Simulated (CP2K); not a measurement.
# C2H6GeO (SMILES C=[C](O)[GeH3]): GFN2-xTB

Aim: the vertical ionisation energy of C2H6GeO at GFN2-xTB, from 2 runs. 

Program for the calculation: CP2K 2026.2.

1 further run of the same task is left out (it didn't finish).

### Step 1. The molecule

C2H6GeO: 10 atoms, total charge 0, spin state singlet. SMILES: `C=[C](O)[GeH3]`. Geometry: a GFN2-xTB relaxation, a rough one for these elements and not checked as a minimum. This is one conformer, not always the lowest.

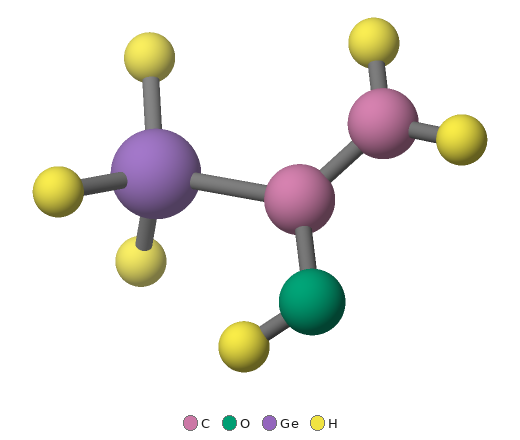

Viewed from a chosen angle; carbon pink, oxygen teal, germanium purple, hydrogen yellow.

### Step 2. Energy and forces at GFN2-xTB

Contents of gas.inp:

```
&GLOBAL
  PROJECT_NAME gas
  RUN_TYPE ENERGY_FORCE
  PRINT_LEVEL MEDIUM
&END GLOBAL

&FORCE_EVAL
  METHOD Quickstep
  &DFT
    &QS
      METHOD XTB
      EPS_DEFAULT 1.0E-10
      &XTB
        GFN_TYPE TBLITE
        &TBLITE
          METHOD GFN2
        &END TBLITE
        CHECK_ATOMIC_CHARGES F
      &END XTB
    &END QS
    &POISSON
      PERIODIC NONE
      POISSON_SOLVER ANALYTIC
    &END POISSON
    &SCF
      SCF_GUESS ATOMIC
      EPS_SCF 1.0E-06
      MAX_SCF 150
      ADDED_MOS 4
      &DIAGONALIZATION
        ALGORITHM STANDARD
      &END DIAGONALIZATION
      &MIXING
        METHOD DIRECT_P_MIXING
        ALPHA 0.4
      &END MIXING
      &SMEAR ON
        METHOD FERMI_DIRAC
        ELECTRONIC_TEMPERATURE [K] 300
      &END SMEAR
    &END SCF
    &PRINT
      &MOMENTS
        PERIODIC F
        REFERENCE COM
        MAX_MOMENT 1
      &END MOMENTS
      &MO ON
        ENERGIES T
        OCCUPATION_NUMBERS T
        NDIGITS 6
        &EACH
          QS_SCF 0
        &END EACH
        ADD_LAST NUMERIC
      &END MO
      &HIRSHFELD OFF
      &END HIRSHFELD
    &END PRINT
  &END DFT
  &SUBSYS
    &CELL
      ABC 19.4 19.9 19.9
      PERIODIC NONE
    &END CELL
    &COORD
      C     -1.000010     1.168450    -0.655080
      C     -0.048470     0.247960    -0.558870
      O      0.709400    -0.069210    -1.653310
      Ge     0.342920    -0.717170     1.096800
      H     -1.198520     1.684210    -1.579190
      H     -1.598290     1.420300     0.201360
      H      1.360450    -0.739290    -1.416770
      H      0.125070    -2.187830     0.897290
      H     -0.490410    -0.238310     2.233240
      H      1.797840    -0.569110     1.434520
    &END COORD
    &TOPOLOGY
      &CENTER_COORDINATES
      &END CENTER_COORDINATES
    &END TOPOLOGY
  &END SUBSYS
  &PRINT
    &FORCES ON
    &END FORCES
  &END PRINT
&END FORCE_EVAL
```

Run with:

```sh
OMP_NUM_THREADS=1 cp2k.psmp -i gas.inp -o gas.out
```

Log:

```text
CP2K| version string:                                       CP2K version 2026.2
[...]
 GLOBAL| Method name                                                        CP2K
[...]
 GLOBAL| Run type                                                   ENERGY_FORCE
[...]
                             - Atoms:                                         10
[...]
                             - Spherical basis functions:                     27
[...]
 Number of electrons:                                                         24
[...]
  *** SCF run converged in    13 steps ***
[...]
  Fermi energy:                                                -0.24266747814446
[...]
 TB_DIPOLE| Moment [Debye]          0.47371718      -0.75103103       0.94336861
 TB_DIPOLE| Derivative [a.u.]       0.00000000       0.00000000       0.00000000
[...]
 ENERGY| Total FORCE_EVAL ( QS ) energy [hartree]            -13.278551160628952
 FORCES| Atomic forces [hartree/bohr]
 FORCES|   Atom     x               y               z               |f|
 FORCES|      1 -1.32333564E-04  3.55194822E-04 -2.44022829E-04   4.50802257E-04
 FORCES|      2  3.25257160E-04 -2.81734181E-04  2.54529926E-04   4.99951849E-04
 FORCES|      3 -8.27757014E-05  7.52699971E-05 -2.01668664E-04   2.30624455E-04
 FORCES|      4 -8.45145041E-05  7.85532637E-05 -3.26988892E-04   3.46749264E-04
 FORCES|      5 -4.60063454E-05 -1.83880886E-06 -2.85513009E-05   5.41769492E-05
 FORCES|      6 -1.62733453E-04  4.70589723E-05  2.21163516E-04   2.78585758E-04
 FORCES|      7  1.09995710E-04 -1.63528016E-04  4.13360921E-05   2.01368172E-04
 FORCES|      8  3.05142225E-06 -2.48564193E-04 -1.81992040E-06   2.48589584E-04
 FORCES|      9 -1.50302704E-04  6.86166031E-05  1.79682520E-04   2.44100285E-04
 FORCES|     10  2.20361980E-04  7.09715399E-05  1.06339553E-04   2.54763541E-04
 FORCES| Sum     1.82145965E-17 -9.52742659E-18 -8.28059409E-17
 FORCES| Total atomic force                                       8.53192079E-17
[...]
```

Run time: 0.5 s. Hardware: 1 thread of Arm Neoverse N1, shared host; peak memory 0.14 GiB.

### Step 3. The doublet cation

Contents of qs.inp:

```
&GLOBAL
 PROJECT qs
 RUN_TYPE ENERGY_FORCE
 PRINT_LEVEL MEDIUM
&END GLOBAL

&FORCE_EVAL
 METHOD QS
 &DFT
  CHARGE 1
  MULTIPLICITY 2
  LSD T
  &QS
   METHOD XTB
   EPS_DEFAULT 1.0E-10
   &XTB
    GFN_TYPE TBLITE
    &TBLITE
     METHOD GFN2
    &END TBLITE
    CHECK_ATOMIC_CHARGES F
   &END XTB
  &END QS
  # cluster boundary conditions
  &POISSON
   PERIODIC NONE
   POISSON_SOLVER ANALYTIC
  &END POISSON
  # SCF settings
  &SCF
   SCF_GUESS ATOMIC
   EPS_SCF 1.0E-06
   MAX_SCF 150
   ADDED_MOS 4
   &DIAGONALIZATION
    ALGORITHM STANDARD
   &END DIAGONALIZATION
   &MIXING
    METHOD DIRECT_P_MIXING
    ALPHA 0.4
   &END MIXING
  &END SCF
  &PRINT
   &MOMENTS
    PERIODIC F
    REFERENCE COM
    MAX_MOMENT 1
   &END MOMENTS
   &MO ON
    ENERGIES T
    OCCUPATION_NUMBERS T
    NDIGITS 6
    &EACH
     QS_SCF 0
    &END EACH
    ADD_LAST NUMERIC
   &END MO
   &HIRSHFELD OFF
   &END HIRSHFELD
  &END PRINT
 &END DFT
 &SUBSYS
  &CELL
   ABC 19.4 19.9 19.9
   PERIODIC NONE
  &END CELL
  &COORD
   C     -1.000010     1.168450    -0.655080
   C     -0.048470     0.247960    -0.558870
   O      0.709400    -0.069210    -1.653310
   Ge     0.342920    -0.717170     1.096800
   H     -1.198520     1.684210    -1.579190
   H     -1.598290     1.420300     0.201360
   H      1.360450    -0.739290    -1.416770
   H      0.125070    -2.187830     0.897290
   H     -0.490410    -0.238310     2.233240
   H      1.797840    -0.569110     1.434520
  &END COORD
  &TOPOLOGY
   &CENTER_COORDINATES
   &END CENTER_COORDINATES
  &END TOPOLOGY
 &END SUBSYS
 &PRINT
  &FORCES ON
  &END FORCES
 &END PRINT
&END FORCE_EVAL
```

Run with:

```sh
OMP_NUM_THREADS=1 cp2k.psmp qs.inp > qs.out
```

Log:

```text
CP2K| version string:                                       CP2K version 2026.2
[...]
 GLOBAL| Method name                                                        CP2K
[...]
 GLOBAL| Run type                                                   ENERGY_FORCE
[...]
                             - Atoms:                                         10
[...]
                             - Spherical basis functions:                     27
[...]
 Number of electrons:                                                         12
[...]
  *** SCF run converged in    18 steps ***
[...]
  Fermi energy:                                                -0.63189619080177
[...]
 TB_DIPOLE| Moment [Debye]         -0.42788927       0.63910953      -0.85392516
 TB_DIPOLE| Derivative [a.u.]       0.00000000       0.00000000       0.00000000
[...]
 ENERGY| Total FORCE_EVAL ( QS ) energy [hartree]            -12.768695939037652
 FORCES| Atomic forces [hartree/bohr]
 FORCES|   Atom     x               y               z               |f|
 FORCES|      1 -3.22427969E-02  3.23519570E-02 -7.32149096E-03   4.62585268E-02
 FORCES|      2  5.93457236E-02 -4.55142313E-02 -2.93365673E-02   8.03373782E-02
 FORCES|      3 -3.02956188E-02  1.66090144E-02  3.34762790E-02   4.81076411E-02
 FORCES|      4 -7.34701632E-04 -2.90467228E-03  1.80921384E-02   1.83385490E-02
 FORCES|      5 -1.21074301E-03  3.08377300E-03 -4.61222830E-03   5.67875025E-03
 FORCES|      6 -3.23271245E-03  1.64367007E-03  3.31859924E-03   4.91580940E-03
 FORCES|      7  7.25265045E-03 -5.31905839E-03 -4.30409246E-03   9.97088424E-03
 FORCES|      8  6.02938670E-04 -2.09770486E-03 -3.76466255E-03   4.35161864E-03
 FORCES|      9 -2.08092131E-03  2.31926425E-03 -2.28223411E-03   3.86235843E-03
 FORCES|     10  2.59618139E-03 -1.72011796E-04 -3.26574103E-03   4.17550121E-03
 FORCES| Sum     1.02348685E-16 -1.05167611E-17 -2.97505076E-16
 FORCES| Total atomic force                                       3.14793783E-16
[...]
```

It took 0.53 s on 1 thread of Arm Neoverse N1, shared host; peak memory 0.14 GiB.

### Step 4. Outcome

At GFN2-xTB:

| quantity | value |
| --- | --- |
| singlet C2H6GeO: total energy | -13.27855 Eh |
| singlet C2H6GeO: dipole moment (from atomic charges alone) | 1.30 D |
| singlet C2H6GeO: HOMO energy | -10.50 eV |
| singlet C2H6GeO: LUMO energy | -5.71 eV |
| singlet C2H6GeO: HOMO–LUMO gap | 4.80 eV |
| singlet C2H6GeO: largest force on an atom | 0.026 eV/Å |
| doublet cation: total energy | -12.76870 Eh |
| doublet cation: HOMO energy (highest over α and β) | -17.39 eV |
| doublet cation: LUMO energy (lowest over α and β) | -17.01 eV |
| doublet cation: largest force on an atom | 4.131 eV/Å |
| vertical ionisation energy (to the doublet cation) | 13.874 eV |

**Reading.** The vertical ionisation energy comes to 13.87 eV (1339 kJ/mol). No empirical shift is applied, and without it xTB methods put this difference several eV too high. The dipole (singlet C2H6GeO) comes from point charges on the atoms alone, without atomic dipoles, so it is partial.
